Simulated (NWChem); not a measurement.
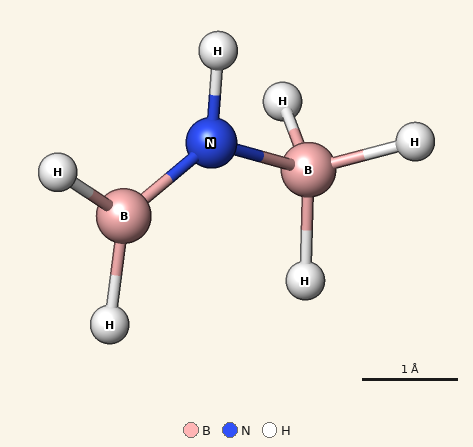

The input geometry (ball-and-stick view, seen at a tilt). Bond lengths as drawn: B–H 1.19 to 1.23 Å, B–N 1.36 to 1.55 Å and H–N 1.01 Å.

# Run report: B₂NH₆ (charge −1), energy and gradient calculation

System: B₂NH₆, charge −1.
Method: HF/3-21G, RHF (NWChem 7.3.0).

The geometry comes from this level: GFN2-xTB.

Input:
```
start b2h6n
title "B2H6N"
memory stack 880 mb heap 220 mb global 1100 mb
charge -1

geometry units bohr noautosym nocenter noautoz
  B   -2.07121542   1.24797513  -1.39340846
  N    0.19362134   0.88577133  -0.23493075
  B    1.39560054  -1.40652315   1.15199594
  H   -2.57866358   3.24418732  -2.36393400
  H   -3.61200362  -0.37641455  -1.47946658
  H    1.43020142   2.34486666  -0.23903146
  H    3.31866143  -2.04349314   0.00485660
  H   -0.07700634  -3.15824258   1.25859539
  H    2.00078533  -0.73810813   3.29532331
end

basis "ao basis" spherical bse
  * library 3-21G
end

scf
  singlet
  rhf
  thresh 1e-08
  maxiter 80
  noprint "final vectors analysis"
end

task scf gradient
```

Machine: 1 thread of AMD EPYC (Zen 4), 16 GiB of memory available, shared host.

Launch command:
```bash
nwchem b2h6n.nw > b2h6n.out
```

What the program printed:
```
Northwest Computational Chemistry Package (NWChem) 7.3.0
             --------------------------------------------------------

           Job information
           ---------------

    nwchem branch   = 7.3.0
    use scalapack   = T
    input           = b2h6n.nw
    prefix          = b2h6n.
    data base       = ./b2h6n.db
    status          = startup
    nproc           =        1

           Memory information
           ------------------

    heap     =     28835840 doubles =      220.0 Mbytes
    stack    =    115343357 doubles =      880.0 Mbytes
    global   =    144179200 doubles =     1100.0 Mbytes (distinct from heap & stack)
    total    =    288358397 doubles =     2200.0 Mbytes
    verify   = yes
    hardfail = no

           Directory information
           ---------------------

  0 permanent = .
  0 scratch   = .

                                NWChem Input Module
                                -------------------

                                       B2H6N
                                       -----

                             Geometry "geometry" -> ""
                             -------------------------

 Output coordinates in a.u. (scale by  1.000000000 to convert to a.u.)

  No.       Tag          Charge          X              Y              Z
 ---- ---------------- ---------- -------------- -------------- --------------
    1 B                    5.0000    -2.07121542     1.24797513    -1.39340846
    2 N                    7.0000     0.19362134     0.88577133    -0.23493075
    3 B                    5.0000     1.39560054    -1.40652315     1.15199594
    4 H                    1.0000    -2.57866358     3.24418732    -2.36393400
    5 H                    1.0000    -3.61200362    -0.37641455    -1.47946658
    6 H                    1.0000     1.43020142     2.34486666    -0.23903146
    7 H                    1.0000     3.31866143    -2.04349314     0.00485660
    8 H                    1.0000    -0.07700634    -3.15824258     1.25859539
    9 H                    1.0000     2.00078533    -0.73810813     3.29532331

      Atomic Mass
      -----------

      B                 11.009310
      N                 14.003070
      H                  1.007825

 Effective nuclear repulsion energy (a.u.)      62.7030459133

            Nuclear Dipole moment (a.u.)
            ----------------------------
        X                 Y               Z
 ---------------- ---------------- ----------------
    -1.5407503800     4.6804547900    -2.3752345900

            XYZ format geometry
            -------------------
     9
 geometry
 B                    -1.09604008     0.66040005    -0.73736006
 N                     0.10246001     0.46873004    -0.12432001
 B                     0.73852005    -0.74430005     0.60961004
 H                    -1.36457010     1.71675012    -1.25094009
 H                    -1.91139014    -0.19919002    -0.78290005
 H                     0.75683005     1.24085009    -0.12649001
 H                     1.75616013    -1.08137008     0.00257000
 H                    -0.04075000    -1.67127012     0.66602005
 H                     1.05877008    -0.39059003     1.74381012

 ==============================================================================
                                internuclear distances
 ------------------------------------------------------------------------------
       center one      |      center two      | atomic units |       a.u.
 ------------------------------------------------------------------------------
    2 N                |   1 B                |     2.56958  |     2.56958
    3 B                |   2 N                |     2.93648  |     2.93648
    4 H                |   1 B                |     2.27690  |     2.27690
    5 H                |   1 B                |     2.24055  |     2.24055
    6 H                |   2 N                |     1.91262  |     1.91262
    7 H                |   3 B                |     2.32805  |     2.32805
    8 H                |   3 B                |     2.29095  |     2.29095
    9 H                |   3 B                |     2.32527  |     2.32527
 ------------------------------------------------------------------------------
                         number of included internuclear distances:          8
 ==============================================================================

 ==============================================================================
                                 internuclear angles
 ------------------------------------------------------------------------------
        center 1       |       center 2       |       center 3       |  degrees
 ------------------------------------------------------------------------------
    2 N                |   1 B                |   4 H                |   120.81
    2 N                |   1 B                |   5 H                |   121.42
    4 H                |   1 B                |   5 H                |   117.77
    1 B                |   2 N                |   3 B                |   133.14
    1 B                |   2 N                |   6 H                |   117.47
    3 B                |   2 N                |   6 H                |   109.38
    2 N                |   3 B                |   7 H                |   108.60
    2 N                |   3 B                |   8 H                |   110.84
    2 N                |   3 B                |   9 H                |   108.51
    7 H                |   3 B                |   8 H                |   110.16
    7 H                |   3 B                |   9 H                |   108.53
    8 H                |   3 B                |   9 H                |   110.13
 ------------------------------------------------------------------------------
                            number of included internuclear angles:         12
 ==============================================================================

 Summary of "ao basis" -> "" (spherical)
 ------------------------------------------------------------------------------
       Tag                 Description            Shells   Functions and Types
 ---------------- ------------------------------  ------  ---------------------
 *                           3-21G                    on all atoms

                      Basis "ao basis" -> "ao basis" (spherical)
                      -----
  [basis functions not shown]

 Summary of "ao basis" -> "ao basis" (spherical)
 ------------------------------------------------------------------------------
       Tag                 Description            Shells   Functions and Types
 ---------------- ------------------------------  ------  ---------------------
 B                           3-21G                   5        9   3s2p
 N                           3-21G                   5        9   3s2p
 H                           3-21G                   2        2   2s

                                 NWChem SCF Module
                                 -----------------

                                       B2H6N

  ao basis        = "ao basis"
  functions       =    39
  atoms           =     9
  closed shells   =    12
  open shells     =     0
  charge          =  -1.00
  wavefunction    = RHF
  input vectors   = atomic
  output vectors  = ./b2h6n.movecs
  use symmetry    = F
  symmetry adapt  = F

 Summary of "ao basis" -> "ao basis" (spherical)
 ------------------------------------------------------------------------------
       Tag                 Description            Shells   Functions and Types
 ---------------- ------------------------------  ------  ---------------------
 B                           3-21G                   5        9   3s2p
 N                           3-21G                   5        9   3s2p
 H                           3-21G                   2        2   2s

 Forming initial guess at       0.0s

      Superposition of Atomic Density Guess
      -------------------------------------

 Sum of atomic energies:        -105.78296069

 Renormalizing density from      23.00 to     24

      Non-variational initial energy
      ------------------------------

 Total energy =    -110.304392
 1-e energy   =    -276.066932
 2-e energy   =     103.059494
 HOMO         =       0.024161
 LUMO         =       0.346795

 Starting SCF solution at       0.1s

 ----------------------------------------------
         Quadratically convergent ROHF

 Convergence threshold     :          1.000E-08
 Maximum no. of iterations :           80
 Final Fock-matrix accuracy:          1.000E-10
 ----------------------------------------------

              iter       energy          gnorm     gmax       time
             ----- ------------------- --------- --------- --------
                 1     -106.6598233775  1.01D+00  2.55D-01      0.1
                 2     -106.7338443026  3.39D-01  1.05D-01      0.2
                 3     -106.7424856766  6.65D-02  1.68D-02      0.2
                 4     -106.7428673186  4.06D-03  9.31D-04      0.3
                 5     -106.7428690803  5.18D-06  1.73D-06      0.5
                 6     -106.7428690803  2.65D-10  6.94D-11      0.7

       Final RHF  results
       ------------------

         Total SCF energy =   -106.742869080300
      One-electron energy =   -272.236723442460
      Two-electron energy =    102.790808448850
 Nuclear repulsion energy =     62.703045913311

        Time for solution =      0.7s

             Final eigenvalues
             -----------------

              1
    1  -15.2565
    2   -7.3392
    3   -7.2729
    4   -0.9272
    5   -0.5173
    6   -0.4744
    7   -0.3835
    8   -0.3107
    9   -0.2645
   10   -0.2380
   11   -0.1967
   12   -0.1468
   13    0.3624
   14    0.4660
   15    0.5365
   16    0.5402
   17    0.5630
   18    0.5740
   19    0.5811
   20    0.6177
   21    0.6943
   22    0.8367

 center of mass
 --------------
 x =  -0.10081178 y =   0.23592678 z =  -0.12996537

 moments of inertia (a.u.)
 ------------------
         135.156988923840          58.424630917099         -66.033211539101
          58.424630917099         162.305552622357          52.807129985878
         -66.033211539101          52.807129985878         184.494007297918

  Mulliken analysis of the total density
  --------------------------------------

    Atom       Charge   Shell Charges
 -----------   ------   -------------------------------------------------------
    1 B    5     4.69   1.99  0.38  1.24  0.48  0.61
    2 N    7     7.84   1.99  0.37  1.82  1.32  2.35
    3 B    5     4.86   1.99  0.34  1.25  0.57  0.71
    4 H    1     1.18   0.46  0.72
    5 H    1     1.14   0.46  0.67
    6 H    1     0.73   0.46  0.27
    7 H    1     1.20   0.45  0.75
    8 H    1     1.17   0.46  0.71
    9 H    1     1.20   0.45  0.75

       Multipole analysis of the density wrt the origin
       ------------------------------------------------

     L   x y z        total         open         nuclear
     -   - - -        -----         ----         -------
     0   0 0 0     -1.000000      0.000000     23.000000

     1   1 0 0     -0.205277      0.000000     -1.540750
     1   0 1 0      1.036018      0.000000      4.680455
     1   0 0 1     -0.481175      0.000000     -2.375235

     2   2 0 0    -24.129209      0.000000     68.214733
     2   1 1 0      3.793468      0.000000    -33.205998
     2   1 0 1     -3.250257      0.000000     39.760661
     2   0 2 0    -22.310365      0.000000     54.030885
     2   0 1 1      2.525410      0.000000    -32.342733
     2   0 0 2    -22.416239      0.000000     37.007139

                              NWChem Gradients Module
                              -----------------------

                                       B2H6N

  wavefunction    =   RHF

                         RHF ENERGY GRADIENTS

    atom               coordinates                        gradient
                 x          y          z           x          y          z
   1 B      -2.071215   1.247975  -1.393408    0.013120  -0.004603   0.007122
   2 N       0.193621   0.885771  -0.234931   -0.018464  -0.014901  -0.002320
   3 B       1.395601  -1.406523   1.151996   -0.005700   0.007687  -0.004638
   4 H      -2.578664   3.244187  -2.363934    0.001930  -0.003996   0.002627
   5 H      -3.612004  -0.376415  -1.479467    0.006557   0.005538   0.000765
   6 H       1.430201   2.344867  -0.239031    0.004806   0.000566   0.001636
   7 H       3.318661  -2.043493   0.004857   -0.004257   0.003151   0.000364
   8 H      -0.077006  -3.158243   1.258595    0.004194   0.005729  -0.000439
   9 H       2.000785  -0.738108   3.295323   -0.002186   0.000829  -0.005116

                 ----------------------------------------
                 |  Time  |  1-e(secs)   |  2-e(secs)   |
                 ----------------------------------------
                 |  CPU   |       0.00   |       0.10   |
                 ----------------------------------------
                 |  WALL  |       0.00   |       0.10   |
                 ----------------------------------------

 Task  times  cpu:        0.8s     wall:        0.8s
 Total times  cpu:        0.8s     wall:        0.8s
```

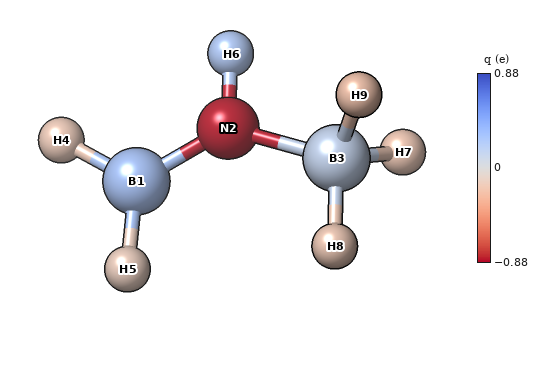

Mulliken charges, as the colour of each atom (ball-and-stick view, seen at a tilt; atoms are numbered from 1 in the order of the input). By element: B +0.14 to +0.31, N −0.84 and H −0.20 to +0.27 e.

Key numbers:

- outcome: converged
- total energy: −106.742869 hartree
- basis functions: 39
- largest force: 1.226 eV/Å
- wall time: 1.4 s
- peak memory: 0.099 GiB
